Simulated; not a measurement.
# Run report: CF₂InN (charge −1), geometry relaxation

CF₂InN, charge −1, multiplicity 2, computed with wB97X-V/def2-SVP, UKS, core potentials def2-SVP.

The geometry comes from this level: PBE0-D4/def2-TZVP. Figures and captions count atoms from 1; the log counts them from 0 in places.

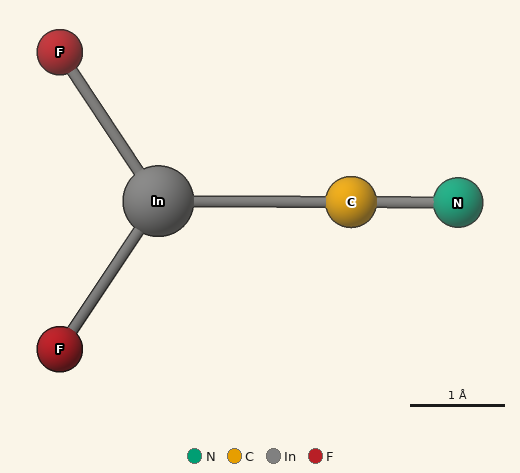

Fig. 1: The structure as given in the input (ball-and-stick view, seen on its broad side). Sticks mark near contacts. Bond lengths as drawn: C–In 2.07 Å, C–N 1.15 Å and F–In 1.92 Å.

**Input**
```yaml
crystal:
  periodic: [false, false, false]
  atoms:
    - symbol: "N"
      position_ang: [1.298000, -1.592200, 1.589600]
    - symbol: C
      position_ang: [0.724900, -0.890300, 0.878600]
    - symbol: In
      position_ang: [-0.306000, 0.372300, -0.400300]
    - symbol: F
      position_ang: [-1.872100, -0.154800, -1.375500]
    - symbol: F
      position_ang: [0.205100, 2.191400, -0.733700]
basis:
  gaussian: {orbitals: def2-SVP}
total_charge: -1
magnetization: {spin_polarized: true, initial_magnetization: 1}
hamiltonian: {xc: {name: wB97X-V}}
relax: {}
```

Machine: 1 thread of Arm Neoverse V2, 24 GiB of memory available, shared host.

Run as:
```bash
dft run input.yaml --threads 1 --pin off --max-ram 3480MiB --events-out events.jsonl --progress --plain --runs-dir runs
```

**Output**
```
The last accepted step is kept in runs//last_step.txt (removed where the run ends without a failure and the disk answers)
Functional definition: wB97X-V
  name "wB97X-V"
  parameter omega = 0.3/bohr
  parameter cx = 0.167
  parameter cx1 = 0.603
  parameter cx2 = 1.194
  parameter css0 = 0.556
  parameter css1 = -0.257
  parameter cos0 = 1.219
  parameter cos1 = -1.850
  parameter b = 6.0
  parameter c = 0.01
  exchange = spin_sum(e_x_unif_sr(omega)*poly(b97_u_x, 1 - cx, cx1, cx2)) + cx*exact_x_sr(omega) + exact_x_lr(omega)
  correlation = spin_sum(e_c_pw_same_spin*poly(b97_u_same, css0, css1))
      + integral(e_c_pw_opposite_spin*poly(b97_u_opposite, cos0, cos1)) + vv10(b, c)
972 factors; integrals over basis functions are off by at most 1.3e-4 eV
236 factors; integrals over basis functions are off by at most 8.1e-7 eV
mean field evaluation 1: about -13123.5139 eV, gradient 2.1e1 eV
mean field evaluation 2: about -13122.9121 eV, gradient 2.8e1 eV
mean field evaluation 4: about -13125.5756 eV, gradient 1.4e0 eV
mean field evaluation 8: about -13125.6304 eV, gradient 5.1e-2 eV
mean field evaluation 16: about -13125.6305 eV, gradient 4.8e-4 eV
mean field evaluation 32: about -13125.7144 eV, gradient 1.5e-5 eV
mean field -13125.71435817 eV, -482.3611057341 hartree, gradient 3.6e-7 eV, S^2 0.756740; 2 other end points of the search recorded, 0 dependent functions left out
the calculation of the forces begins
reference -13125.71435818 eV, -482.3611057345 hartree; 27, 26 occupied and 55, 56 virtual orbitals, 972 factors
relax step   1: F+E_penalty+E_count = -13125.71435817 eV  Δ(F+E_penalty+E_count) = +0.000e0 eV  max|allowed force component| = 1.495e0 eV/Å  Δτ_max = 0.0000 Å  (189 SCF iters, accepted)
these checks for a lower state are left out or cut short: starts, cluster_reference, orbital_swaps, neighbouring_geometries, increment
972 factors; integrals over basis functions are off by at most 1.5e-4 eV
236 factors; integrals over basis functions are off by at most 8.3e-7 eV
mean field -13125.83396950 eV, -482.3655013694 hartree, gradient 2.2e-7 eV, S^2 0.757635; 0 other end points of the search recorded, 0 dependent functions left out
the calculation of the forces begins
reference -13125.83396943 eV, -482.3655013666 hartree; 27, 26 occupied and 55, 56 virtual orbitals, 972 factors
relax step   2: F+E_penalty+E_count = -13125.83396950 eV  Δ(F+E_penalty+E_count) = -1.196e-1 eV  max|allowed force component| = 6.217e-1 eV/Å  Δτ_max = 0.0510 Å  (130 SCF iters, accepted)
these checks for a lower state are left out or cut short: starts, cluster_reference, orbital_swaps, neighbouring_geometries, increment
972 factors; integrals over basis functions are off by at most 1.7e-4 eV
236 factors; integrals over basis functions are off by at most 8.6e-7 eV
mean field evaluation 64: about -13126.2585 eV, gradient 4.1e-1 eV
mean field -13126.30092125 eV, -482.3826615297 hartree, gradient 1.4e-5 eV, S^2 0.753359; 0 other end points of the search recorded, 0 dependent functions left out
the calculation of the forces begins
reference -13126.30092016 eV, -482.3826614894 hartree; 27, 26 occupied and 55, 56 virtual orbitals, 972 factors
relax step   3: F+E_penalty+E_count = -13126.30092125 eV  Δ(F+E_penalty+E_count) = -4.670e-1 eV  max|allowed force component| = 3.808e0 eV/Å  Δτ_max = 0.1114 Å  (58 SCF iters, accepted)
these checks for a lower state are left out or cut short: starts, cluster_reference, orbital_swaps, neighbouring_geometries, increment
972 factors; integrals over basis functions are off by at most 1.8e-4 eV
236 factors; integrals over basis functions are off by at most 9.3e-7 eV
mean field -13126.91504432 eV, -482.4052301362 hartree, gradient 2.0e-5 eV, S^2 0.753587; 0 other end points of the search recorded, 0 dependent functions left out
the calculation of the forces begins
reference -13126.91504285 eV, -482.4052300820 hartree; 27, 26 occupied and 55, 56 virtual orbitals, 972 factors
relax step   4: F+E_penalty+E_count = -13126.91504432 eV  Δ(F+E_penalty+E_count) = -6.141e-1 eV  max|allowed force component| = 3.052e0 eV/Å  Δτ_max = 0.1969 Å  (41 SCF iters, accepted)
these checks for a lower state are left out or cut short: starts, cluster_reference, orbital_swaps, neighbouring_geometries, increment
972 factors; integrals over basis functions are off by at most 1.9e-4 eV
236 factors; integrals over basis functions are off by at most 9.8e-7 eV
mean field -13127.35019638 eV, -482.4212216795 hartree, gradient 2.7e-5 eV, S^2 0.753296; 0 other end points of the search recorded, 0 dependent functions left out
the calculation of the forces begins
reference -13127.35019478 eV, -482.4212216205 hartree; 27, 26 occupied and 55, 56 virtual orbitals, 972 factors
relax step   5: F+E_penalty+E_count = -13127.35019638 eV  Δ(F+E_penalty+E_count) = -4.352e-1 eV  max|allowed force component| = 5.805e-1 eV/Å  Δτ_max = 0.1969 Å  (39 SCF iters, accepted)
these checks for a lower state are left out or cut short: starts, cluster_reference, orbital_swaps, neighbouring_geometries, increment
972 factors; integrals over basis functions are off by at most 1.8e-4 eV
236 factors; integrals over basis functions are off by at most 1.0e-6 eV
mean field -13127.46877629 eV, -482.4255794108 hartree, gradient 8.9e-6 eV, S^2 0.752936; 0 other end points of the search recorded, 0 dependent functions left out
the calculation of the forces begins
reference -13127.46877461 eV, -482.4255793489 hartree; 27, 26 occupied and 55, 56 virtual orbitals, 972 factors
relax step   6: F+E_penalty+E_count = -13127.46877629 eV  Δ(F+E_penalty+E_count) = -1.186e-1 eV  max|allowed force component| = 3.418e-1 eV/Å  Δτ_max = 0.1439 Å  (39 SCF iters, accepted)
these checks for a lower state are left out or cut short: starts, cluster_reference, orbital_swaps, neighbouring_geometries, increment
972 factors; integrals over basis functions are off by at most 1.7e-4 eV
236 factors; integrals over basis functions are off by at most 1.1e-6 eV
mean field evaluation 96: about -13127.4854 eV, gradient 2.7e-4 eV
mean field -13127.48538199 eV, -482.4261896588 hartree, gradient 1.7e-5 eV, S^2 0.752693; 0 other end points of the search recorded, 0 dependent functions left out
the calculation of the forces begins
reference -13127.48538030 eV, -482.4261895970 hartree; 27, 26 occupied and 55, 56 virtual orbitals, 972 factors
relax step   7: F+E_penalty+E_count = -13127.48538199 eV  Δ(F+E_penalty+E_count) = -1.661e-2 eV  max|allowed force component| = 1.296e-1 eV/Å  Δτ_max = 0.0548 Å  (39 SCF iters, accepted)
these checks for a lower state are left out or cut short: starts, cluster_reference, orbital_swaps, neighbouring_geometries, increment
972 factors; integrals over basis functions are off by at most 1.8e-4 eV
236 factors; integrals over basis functions are off by at most 1.1e-6 eV
mean field -13127.48718086 eV, -482.4262557662 hartree, gradient 2.1e-5 eV, S^2 0.752626; 0 other end points of the search recorded, 0 dependent functions left out
the calculation of the forces begins
reference -13127.48717919 eV, -482.4262557048 hartree; 27, 26 occupied and 55, 56 virtual orbitals, 972 factors
relax step   8: F+E_penalty+E_count = -13127.48718086 eV  Δ(F+E_penalty+E_count) = -1.799e-3 eV  max|allowed force component| = 4.441e-2 eV/Å  Δτ_max = 0.0165 Å  (38 SCF iters, accepted)
these checks for a lower state are left out or cut short: starts, cluster_reference, orbital_swaps, neighbouring_geometries, increment
972 factors; integrals over basis functions are off by at most 1.8e-4 eV
236 factors; integrals over basis functions are off by at most 1.2e-6 eV
mean field -13127.48714283 eV, -482.4262543686 hartree, gradient 1.9e-5 eV, S^2 0.752611; 0 other end points of the search recorded, 0 dependent functions left out
the calculation of the forces begins
reference -13127.48714117 eV, -482.4262543076 hartree; 27, 26 occupied and 55, 56 virtual orbitals, 972 factors
relax step   9: F+E_penalty+E_count = -13127.48714283 eV  Δ(F+E_penalty+E_count) = +3.803e-5 eV  max|allowed force component| = 5.370e-2 eV/Å  Δτ_max = 0.0144 Å  (38 SCF iters, rejected (line search))
these checks for a lower state are left out or cut short: starts, cluster_reference, orbital_swaps, neighbouring_geometries, increment
972 factors; integrals over basis functions are off by at most 1.8e-4 eV
236 factors; integrals over basis functions are off by at most 1.1e-6 eV
mean field -13127.48742377 eV, -482.4262646928 hartree, gradient 1.5e-5 eV, S^2 0.752621; 0 other end points of the search recorded, 0 dependent functions left out
the calculation of the forces begins
reference -13127.48742210 eV, -482.4262646316 hartree; 27, 26 occupied and 55, 56 virtual orbitals, 972 factors
relax step  10: F+E_penalty+E_count = -13127.48742377 eV  Δ(F+E_penalty+E_count) = -2.429e-4 eV  max|allowed force component| = 8.224e-3 eV/Å  Δτ_max = 0.0071 Å  (40 SCF iters, accepted)
972 factors; integrals over basis functions are off by at most 1.8e-4 eV
236 factors; integrals over basis functions are off by at most 1.1e-6 eV
mean field evaluation 128: about -13127.4517 eV, gradient 2.4e-1 eV
```

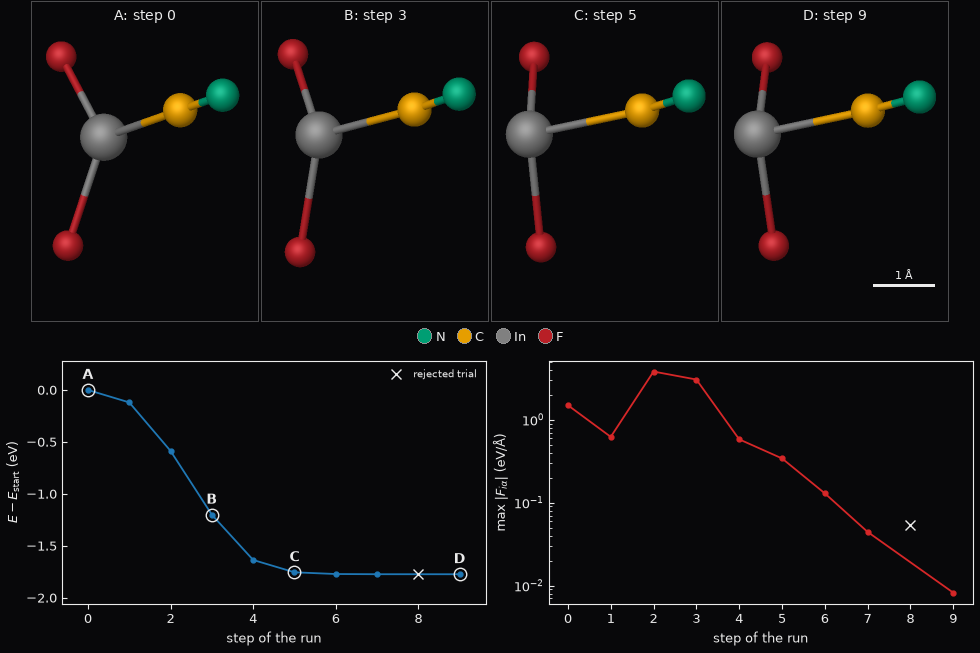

Fig. 2: Frames of the relaxation (ball-and-stick view, seen at a tilt) above the curves, on which the letters mark them (the first geometry is step 0 here and step 1 in the log).

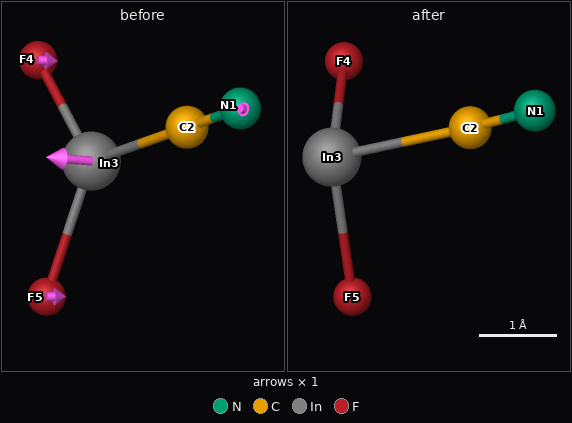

Fig. 3: Before (left) and after (right) the relaxation, at one scale (ball-and-stick view, seen at a tilt). The pink arrows give the displacements, at true length. Over 9 geometry steps the energy falls by 1.773 eV. The largest force component goes from 1.5 to 0.0082 eV/Å. The line search rejected the trial step at point 8 (counted from 0) and went back. The largest move after the best rigid fit is that of In3, 0.66 Å. Largest moves by element: In 0.66 Å, F 0.27 Å, N 0.18 Å, C 0.04 Å. Among the contacts that change: C2–In3 2.072 → 2.254 Å, In3–F4 1.919 → 2.006 Å, N1–C2 1.152 → 1.165 Å. Among the angles that change: C2–In3–F4 123.5° → 105.6°, F4–In3–F5 112.9° → 105.1°, N1–C2–In3 180.0° → 173.1°. (Atoms are counted from 1 in the order of the input.)

```
mean field -13127.48742377 eV, -482.4262646928 hartree, gradient 1.5e-5 eV, S^2 0.752621; 1 other end points of the search recorded, 0 dependent functions left out
the calculation of the forces begins
reference -13127.48742210 eV, -482.4262646316 hartree; 27, 26 occupied and 55, 56 virtual orbitals, 972 factors
Total energy: -13127.48742210 eV, -482.4262646316 hartree
Atom 0 at     1.169613    -1.510293     1.705747 Å, force    -0.005745     0.004680     0.001487 eV/Å
Atom 1 at     0.711423    -0.869752     0.847142 Å, force     0.008224    -0.007093    -0.000685 eV/Å
Atom 2 at     0.007865     0.252008    -0.976440 Å, force    -0.001725     0.002272    -0.002727 eV/Å
Atom 3 at    -1.953275    -0.140416    -1.128292 Å, force    -0.001900    -0.001650     0.000492 eV/Å
Atom 4 at     0.114274     2.194853    -0.489457 Å, force     0.001146     0.001791     0.001434 eV/Å
Dipole moment:     0.131182     0.076007    -0.702406 e Å
```

**Trajectory as extended XYZ (Å, eV, eV/Å), 10 frames, from step=1 to step=10**
```
5
Properties=species:S:1:pos:R:3:forces:R:3 step=1 energy=-13125.71436
N     1.2980   -1.5922    1.5896    1.2057  -1.4764   1.4947
C     0.7249   -0.8903    0.8786   -1.1324   1.3859  -1.4009
In   -0.3060    0.3723   -0.4003    0.8455  -1.0337   1.0416
F    -1.8721   -0.1548   -1.3755   -1.2826  -0.3677  -0.8221
F     0.2051    2.1914   -0.7337    0.3638   1.4919  -0.3134
5
Properties=species:S:1:pos:R:3:forces:R:3 step=2 energy=-13125.83397
N     1.3201   -1.6194    1.6174   -0.0030   0.0542  -0.1885
C     0.7368   -0.9049    0.8934   -0.2289   0.1010   0.3717
In   -0.2981    0.3630   -0.3921    0.6217  -0.4454  -0.3842
F    -1.9122   -0.1509   -1.4068   -0.2747   0.0548   0.0759
F     0.2033    2.2385   -0.7532   -0.1150   0.2353   0.1252
5
Properties=species:S:1:pos:R:3:forces:R:3 step=3 energy=-13126.30092
N     1.3175   -1.6275    1.6558   -0.7452   1.1058  -1.6304
C     0.7445   -0.9146    0.9039    0.9285  -1.8638   3.8082
In   -0.2274    0.3210   -0.4673    0.6468   0.4320  -3.6724
F    -1.9592   -0.1313   -1.3965   -0.4783   0.0915   0.7278
F     0.1745    2.2787   -0.7372   -0.3517   0.2345   0.7669
5
Properties=species:S:1:pos:R:3:forces:R:3 step=4 energy=-13126.91504
N     1.3219   -1.6433    1.6990   -1.3245   1.7053  -1.9470
C     0.7389   -0.9227    0.9518    1.2244  -1.9189   3.0518
In   -0.1274    0.2773   -0.6313   -0.2704   0.9171  -2.4774
F    -2.0286   -0.1199   -1.3662    0.6886   0.2168   0.8419
F     0.1450    2.3350   -0.6946   -0.3182  -0.9203   0.5308
5
Properties=species:S:1:pos:R:3:forces:R:3 step=5 energy=-13127.35020
N     1.2875   -1.6154    1.7084    0.2270  -0.2844   0.3047
C     0.7277   -0.9172    0.9677   -0.5173   0.5536  -0.3497
In   -0.0710    0.2790   -0.8199   -0.0147   0.1645  -0.5538
F    -2.0191   -0.1206   -1.2800    0.4745   0.1468   0.3988
F     0.1247    2.3007   -0.6176   -0.1695  -0.5805   0.1999
5
Properties=species:S:1:pos:R:3:forces:R:3 step=6 energy=-13127.46878
N     1.2249   -1.5572    1.6983   -0.0338   0.0126   0.0634
C     0.6972   -0.8755    0.9142   -0.0539   0.1193  -0.2616
In   -0.0043    0.2542   -0.9450   -0.2113   0.1496   0.1368
F    -1.9788   -0.1277   -1.1773    0.3275   0.0602   0.0857
F     0.1109    2.2326   -0.5316   -0.0285  -0.3418  -0.0243
5
Properties=species:S:1:pos:R:3:forces:R:3 step=7 energy=-13127.48538
N     1.1838   -1.5209    1.6984   -0.1107   0.1296  -0.1158
C     0.6987   -0.8635    0.8654    0.1216  -0.1270   0.0706
In    0.0110    0.2489   -0.9750   -0.1037   0.0706   0.0775
F    -1.9557   -0.1368   -1.1345    0.0869   0.0092  -0.0036
F     0.1120    2.1987   -0.4956    0.0058  -0.0824  -0.0287
5
Properties=species:S:1:pos:R:3:forces:R:3 step=8 energy=-13127.48718
N     1.1726   -1.5120    1.7023   -0.0301   0.0327  -0.0220
C     0.7066   -0.8665    0.8512    0.0431  -0.0444   0.0229
In    0.0093    0.2507   -0.9763   -0.0153   0.0114   0.0076
F    -1.9522   -0.1395   -1.1284   -0.0022  -0.0036  -0.0053
F     0.1136    2.1938   -0.4901    0.0045   0.0039  -0.0033
5
Properties=species:S:1:pos:R:3:forces:R:3 step=9 energy=-13127.48714 accepted=F
N     1.1686   -1.5102    1.7090    0.0051  -0.0033  -0.0044
C     0.7168   -0.8737    0.8441   -0.0151   0.0061   0.0264
In    0.0046    0.2534   -0.9711    0.0216  -0.0044  -0.0537
F    -1.9554   -0.1410   -1.1316   -0.0056   0.0010   0.0159
F     0.1153    2.1979   -0.4918   -0.0060   0.0006   0.0158
5
Properties=species:S:1:pos:R:3:forces:R:3 step=10 energy=-13127.48742
N     1.1696   -1.5103    1.7057   -0.0057   0.0047   0.0015
C     0.7114   -0.8698    0.8471    0.0082  -0.0071  -0.0007
In    0.0079    0.2520   -0.9764   -0.0017   0.0023  -0.0027
F    -1.9533   -0.1404   -1.1283   -0.0019  -0.0016   0.0005
F     0.1143    2.1949   -0.4895    0.0011   0.0018   0.0014
```

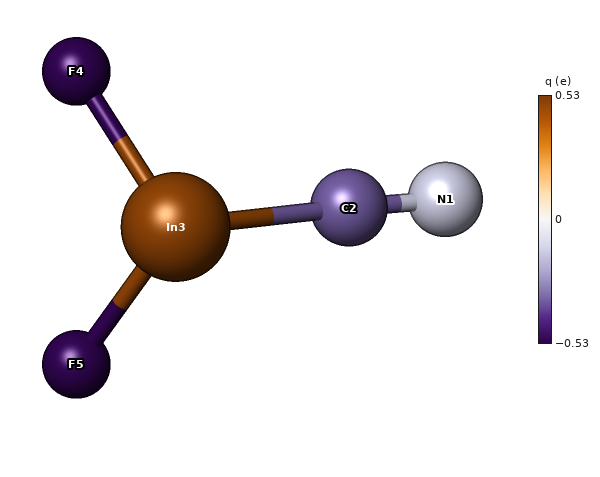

Fig. 4: Mulliken charges, as the colour of each atom (ball-and-stick view, seen at a tilt; atoms are numbered from 1 in the order of the input). By element: N −0.13, C −0.35, In +0.49 and F −0.51 e.

**Key numbers**

| quantity | value |
| --- | --- |
| outcome | converged |
| total energy | −482.426265 hartree |
| basis functions | 82 |
| largest force | 0.011 eV/Å |
| ⟨S²⟩ | 0.753 |
| SCF solution under orbital rotations | stable |
| wall time | 3.5 min |
| peak memory | 0.39 GiB |
